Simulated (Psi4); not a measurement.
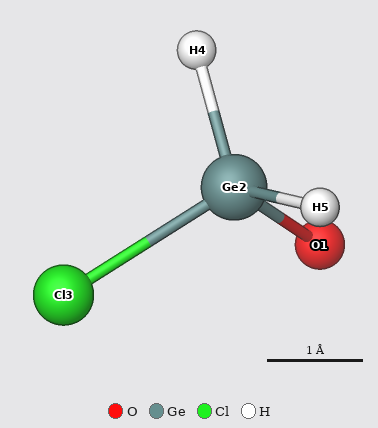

Figure 1. The input geometry (ball-and-stick view, seen at a tilt; atoms are numbered from 1 in the order of the input). Sticks mark near contacts. Bond lengths as drawn: Cl–Ge 2.14 Å, Ge–H 1.53 Å and Ge–O 1.78 Å.

# Single-point calculation, with input and output: GeH₂ClO (charge +1)

GeH₂ClO, charge +1, computed with HF/aug-cc-pVTZ, RHF (Psi4 1.11).

The geometry is that of the parent species in another charge or spin state. The geometry comes from this level: PBE0-D4/def2-TZVP.

## What the program printed
```
Psi4 1.11 release

   => Loading Basis Set <=

    Name: AUG-CC-PVTZ
    Role: ORBITAL
    Keyword: BASIS

         ---------------------------------------------------------
                                   SCF
                              RHF Reference
                        1 Threads,   1525 MiB Core
         ---------------------------------------------------------

  ==> Geometry <==

    Molecular point group: c1
    Full point group: C1

    Geometry (in Angstrom), charge = 1, multiplicity = 1:

       Center              X                  Y                   Z               Mass
    ------------   -----------------  -----------------  -----------------  -----------------
         O            0.048810567142    -0.819922816743     1.662127611679    15.994914619570
         GE           0.444910567142    -0.309322816743     0.002127611679    73.921177761000
         CL          -1.025889432858     1.061977183257    -0.742272388321    34.968852682000
         H            0.402210567142    -1.571922816743    -0.862372388321     1.007825032230
         H            1.785810567142     0.424877183257     0.082027611679     1.007825032230

  Running in c1 symmetry.

  Rotational constants: A =      0.47524  B =      0.11472  C =      0.09601 [cm^-1]
  Rotational constants: A =  14247.46904  B =   3439.12160  C =   2878.42385 [MHz]
  Nuclear repulsion =  264.047620248749411

  Charge       = 1
  Multiplicity = 1
  Electrons    = 58
  Nalpha       = 29
  Nbeta        = 29

  ==> Algorithm <==

  SCF Algorithm Type is DF.
  DIIS enabled.
  MOM disabled.
  Fractional occupation disabled.
  Guess Type is SAD.
  Energy threshold   = 1.00e-06
  Density threshold  = 1.00e-06
  Integral threshold = 1.00e-12

  ==> Primary Basis <==

  Basis Set: AUG-CC-PVTZ
    Blend: AUG-CC-PVTZ
    Number of shells: 67
    Number of basis functions: 201
    Number of Cartesian functions: 233
    Spherical Harmonics?: true
    Max angular momentum: 3

   => Loading Basis Set <=

    Name: DEF2-UNIVERSAL-JKFIT
    Role: JKFIT
    Keyword: DF_BASIS_SCF

  ==> Integral Setup <==

  DFHelper Memory: AOs need 0.165 GiB; user supplied 1.118 GiB.
  SCF_SUBTYPE=INCORE selected. In-core MEM_DF algorithm will be used.
  Using in-core AOs.

  ==> MemDFJK: Density-Fitted J/K Matrices <==

    J tasked:                   Yes
    K tasked:                   Yes
    wK tasked:                   No
    Memory [MiB]:              1144
    Algorithm:                 Core
    Schwarz Cutoff:           1E-12
    Mask sparsity (%):       0.0000
    Fitting Condition:        1E-10

   => Auxiliary Basis Set <=

  Basis Set: DEF2-UNIVERSAL-JKFIT
    Blend: DEF2-UNIVERSAL-JKFIT
    Number of shells: 135
    Number of basis functions: 507
    Number of Cartesian functions: 659
    Spherical Harmonics?: true
    Max angular momentum: 5

  Minimum eigenvalue in the overlap matrix is 1.1536717465E-04.
  Reciprocal condition number of the overlap matrix is 1.3755480229E-05.
    Using symmetric orthogonalization.

  ==> Pre-Iterations <==

  SCF Guess: Superposition of Atomic Densities via on-the-fly atomic UHF (no occupation information).

   -------------------------
    Irrep   Nso     Nmo
   -------------------------
     A        201     201
   -------------------------
    Total     201     201
   -------------------------

  ==> Iterations <==

                           Total Energy        Delta E     RMS |[F,P]|

   @DF-RHF iter SAD: -2606.47855088180131   -2.60648e+03   0.00000e+00
   @DF-RHF iter   1: -2609.29520838248436   -2.81666e+00   1.03887e-02 DIIS/ADIIS
   @DF-RHF iter   2: -2609.65994759316391   -3.64739e-01   8.61467e-03 DIIS/ADIIS
   @DF-RHF iter   3: -2610.28964775108034   -6.29700e-01   2.66835e-03 DIIS/ADIIS
   @DF-RHF iter   4: -2610.41222104075814   -1.22573e-01   1.73823e-03 DIIS/ADIIS
   @DF-RHF iter   5: -2610.47085108980991   -5.86300e-02   5.98331e-04 DIIS/ADIIS
   @DF-RHF iter   6: -2610.48915949685170   -1.83084e-02   3.01746e-04 DIIS/ADIIS
   @DF-RHF iter   7: -2610.49743023794645   -8.27074e-03   8.42045e-05 DIIS
   @DF-RHF iter   8: -2610.49854302879930   -1.11279e-03   4.60722e-05 DIIS
   @DF-RHF iter   9: -2610.49862201226779   -7.89835e-05   1.88592e-05 DIIS
   @DF-RHF iter  10: -2610.49865582898838   -3.38167e-05   5.26252e-06 DIIS
   @DF-RHF iter  11: -2610.49865689976787   -1.07078e-06   1.19004e-06 DIIS
   @DF-RHF iter  12: -2610.49865700247574   -1.02708e-07   3.26701e-07 DIIS
  Energy and wave function converged.

  ==> Post-Iterations <==

    Orbital Energies [Eh]
    ---------------------

    Doubly Occupied:

       1A   -405.546872     2A   -105.034108     3A    -52.452088
       4A    -46.540215     5A    -46.539155     6A    -46.538672
       7A    -21.084299     8A    -10.757697     9A     -8.224136
      10A     -8.222552    11A     -8.222443    12A     -7.498731
      13A     -5.477016    14A     -5.472449    15A     -5.471839
      16A     -1.962745    17A     -1.951686    18A     -1.946828
      19A     -1.944685    20A     -1.944460    21A     -1.666541
      22A     -1.285848    23A     -1.047331    24A     -0.962500
      25A     -0.883586    26A     -0.770449    27A     -0.716167
      28A     -0.662439    29A     -0.651838

    Virtual:

      30A     -0.387233    31A     -0.123951    32A     -0.107898
      33A     -0.096514    34A     -0.074912    35A     -0.061028
      36A     -0.049863    37A     -0.049399    38A     -0.038522
      39A     -0.018462    40A     -0.007839    41A     -0.002740
      42A      0.000779    43A      0.005584    44A      0.028130
      45A      0.033030    46A      0.041770    47A      0.053796
      48A      0.063569    49A      0.070146    50A      0.079454
      51A      0.084020    52A      0.099642    53A      0.107339
      54A      0.122294    55A      0.149651    56A      0.150518
      57A      0.183192    58A      0.183926    59A      0.195445
      60A      0.218859    61A      0.239567    62A      0.246046
      63A      0.273775    64A      0.282687    65A      0.287460
      66A      0.310366    67A      0.319687    68A      0.354405
      69A      0.358795    70A      0.378950    71A      0.405907
      72A      0.419573    73A      0.426166    74A      0.429687
      75A      0.453233    76A      0.460539    77A      0.483266
      78A      0.492006    79A      0.542745    80A      0.567466
      81A      0.574524    82A      0.581914    83A      0.589952
      84A      0.592327    85A      0.597631    86A      0.623168
      87A      0.663202    88A      0.714611    89A      0.725706
      90A      0.743869    91A      0.778444    92A      0.793713
      93A      0.803045    94A      0.823672    95A      0.837353
      96A      0.846157    97A      0.889787    98A      0.890235
      99A      0.901994   100A      0.912016   101A      0.950582
     102A      0.957417   103A      0.962920   104A      0.977339
     105A      1.010804   106A      1.033565   107A      1.037786
     108A      1.099797   109A      1.113415   110A      1.134688
     111A      1.150777   112A      1.168451   113A      1.183069
     114A      1.185631   115A      1.198586   116A      1.220034
     117A      1.253788   118A      1.258541   119A      1.281462
     120A      1.294744   121A      1.314444   122A      1.363964
     123A      1.421665   124A      1.442891   125A      1.469728
     126A      1.550135   127A      1.574969   128A      1.593941
     129A      1.632620   130A      1.634953   131A      1.674354
     132A      1.681784   133A      1.738458   134A      1.856935
     135A      1.890695   136A      1.916143   137A      1.926361
     138A      1.955808   139A      1.956165   140A      2.069952
     141A      2.072174   142A      2.100166   143A      2.113222
     144A      2.156645   145A      2.188104   146A      2.254361
     147A      2.382384   148A      2.407088   149A      2.472712
     150A      2.474994   151A      2.504080   152A      2.527375
     153A      2.570649   154A      2.601264   155A      2.651860
     156A      2.713822   157A      2.840009   158A      2.916820
     159A      2.924418   160A      3.020133   161A      3.037990
     162A      3.052429   163A      3.148932   164A      3.151445
     165A      3.171365   166A      3.280092   167A      3.430842
     168A      3.750677   169A      3.758219   170A      3.773773
     171A      3.800818   172A      3.845571   173A      3.937760
     174A      3.963219   175A      4.009500   176A      4.138837
     177A      4.164630   178A      4.201717   179A      4.215045
     180A      4.310710   181A      4.347116   182A      4.377464
     183A      4.442517   184A      4.453841   185A      4.641172
     186A      4.912792   187A      6.015466   188A      6.103117
     189A      6.117748   190A      6.230948   191A      6.230984
     192A      6.327100   193A      6.400271   194A      6.437050
     195A      6.505600   196A      6.654444   197A      6.658401
     198A      6.725791   199A      6.799507   200A      6.950598
     201A     11.677224

    Final Occupation by Irrep:
              A
    DOCC [    29 ]
    NA   [    29 ]
    NB   [    29 ]

  @DF-RHF Final Energy: -2610.49865700247574

   => Energetics <=

    Nuclear Repulsion Energy =            264.0476202487494106
    One-Electron Energy =               -4146.1339217418071712
    Two-Electron Energy =                1271.5876444905823064
    Total Energy =                      -2610.4986570024757384

Computation Completed

Properties will be evaluated at   0.000000,   0.000000,   0.000000 [a0]

Properties computed using the SCF density matrix

 Multipole Moments:

 ------------------------------------------------------------------------------------
     Multipole            Electronic (a.u.)      Nuclear  (a.u.)        Total (a.u.)
 ------------------------------------------------------------------------------------

 L = 1.  Multiply by 2.5417464519 to convert [e a0] to [Debye]
 Dipole X            :          2.2031292           -1.1800896            1.0230395
 Dipole Y            :         -1.9521024            0.8482108           -1.1038916
 Dipole Z            :          0.8991079           -0.0640067            0.8351011
 Magnitude           :                                                    1.7212148

 ------------------------------------------------------------------------------------

	total time  =          6 seconds =       0.10 minutes

  Variable Map:
  ----------------------------------------------------------------------------
  "CURRENT ENERGY"           =>   -2610.498657002476
  "CURRENT REFERENCE ENERGY" =>   -2610.498657002476
  "DD SOLVATION ENERGY"      =>       0.000000000000
  "HF KINETIC ENERGY"        =>    2610.568891836486
  "HF POTENTIAL ENERGY"      =>   -5221.067548838962
  "HF TOTAL ENERGY"          =>   -2610.498657002476
  "HF VIRIAL RATIO"          =>       1.999973095966
  "NUCLEAR REPULSION ENERGY" =>     264.047620248749
  "ONE-ELECTRON ENERGY"      =>   -4146.133921741807
  "PCM POLARIZATION ENERGY"  =>       0.000000000000
  "PE ENERGY"                =>       0.000000000000
  "SCF ITERATION ENERGY"     =>   -2610.498657002476
  "SCF ITERATIONS"           =>      12.000000000000
  "SCF TOTAL ENERGY"         =>   -2610.498657002476
  "TWO-ELECTRON ENERGY"      =>    1271.587644490582

  Array Variable Map:
  ----------------------------------------------------------------------------
  "CURRENT DIPOLE"           =>       1.023039534818 ... 0.835101141014 1 by 3
  "SCF DIPOLE"               =>       1.023039534818 ... 0.835101141014 1 by 3
  "SCF TOTAL ENERGIES"       =>   -2606.478550881801 ... -2610.498657002476 1 by 13

    Psi4 run time: 0:00:06.55
```

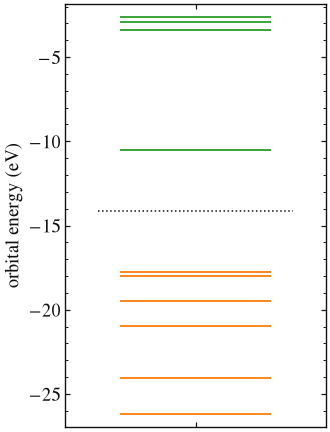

Figure 2. Orbital energies near the frontier; the dotted line parts filled from empty levels, and levels within 0.02 eV of each other stand side by side. Highest filled −17.74 eV, lowest empty −10.54 eV, 7.20 eV apart.

This output came from the following input.

## Input (calc.in)
```
memory 1.6 GB

molecule mol {
  1 1
  O     -0.272400    -0.591800     1.625500
  Ge     0.123700    -0.081200    -0.034500
  Cl    -1.347100     1.290100    -0.778900
  H      0.081000    -1.343800    -0.899000
  H      1.464600     0.653000     0.045400
  symmetry c1
}

set {
  basis        aug-cc-pVTZ
  reference    rhf
  puream       true
  scf_type     df
  df_basis_scf def2-universal-jkfit
}

result, w = energy("hf", return_wfn=True)
print_variables()
```

Launched with:
```bash
psi4 -n 1 calc.in calc.out
```

## Key numbers

| quantity | value |
| --- | --- |
| outcome | converged |
| total energy | −2610.498657 hartree |
| basis functions | 201 |
| HOMO | −17.74 eV |
| LUMO | −10.54 eV |
| hardware | 1 thread of Intel Xeon @ 2.60GHz (Ice Lake), 24 GiB of memory available, shared host |
| wall time | 7.8 s |
| peak memory | 0.75 GiB |
